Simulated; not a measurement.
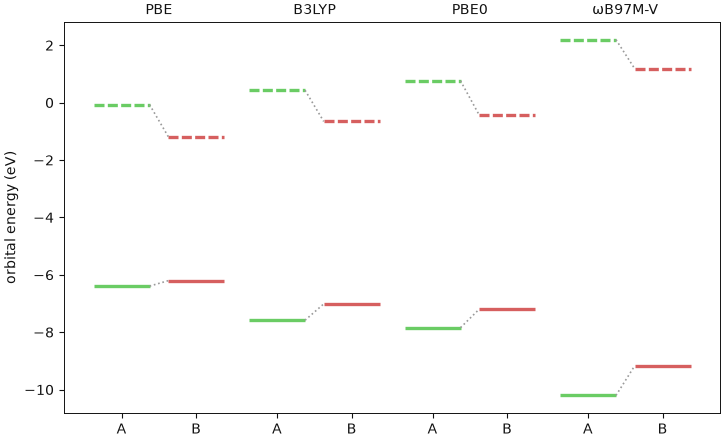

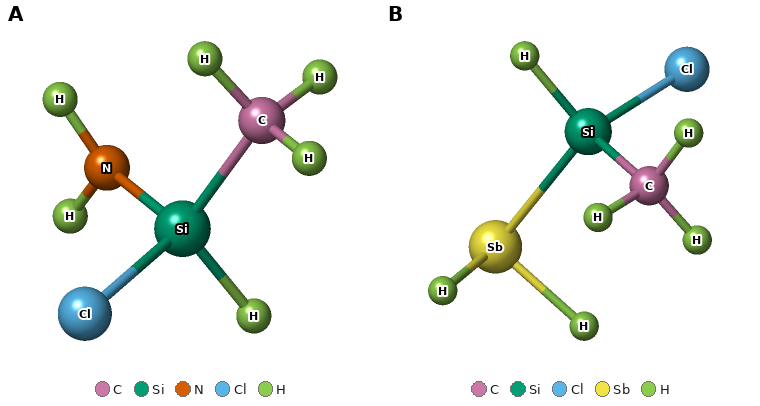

One change: A, CH₆ClNSi (SMILES C[Si@H](N)Cl), becomes B, CH₆ClSbSi (SMILES C[Si@@H](Cl)[SbH2]). NH₂ on Si is replaced by SbH₂. HOMO (solid) and LUMO (dashed) computed in def2-TZVPP at PBE0-D4/def2-TZVP geometries, both minima by their frequencies, gas phase. Empty levels above zero depend strongly on the basis.

Question: What does the change do to HOMO and LUMO?

Answer: PBE: the HOMO rises by 0.19 eV, the LUMO falls by 1.11 eV, and the separation goes from 6.32 to 5.02 eV. B3LYP: the HOMO rises by 0.57 eV, the LUMO falls by 1.09 eV, and the separation goes from 8.01 to 6.36 eV. PBE0: the HOMO rises by 0.64 eV, the LUMO falls by 1.19 eV, and the separation goes from 8.60 to 6.77 eV. ωB97M-V: the HOMO rises by 1.03 eV, the LUMO falls by 1.01 eV, and the separation goes from 12.40 to 10.36 eV.

Question: Do the functionals agree on the effect?

Answer: They agree on the direction for both levels; the HOMO shift lies between 0.19 and 1.03 eV and the LUMO shift between −1.19 and −1.01 eV, while the separations themselves differ by up to 6.1 eV between functionals.

Caveats: core potentials past krypton; spin-orbit coupling is left out, and with Sb it can shift these values.
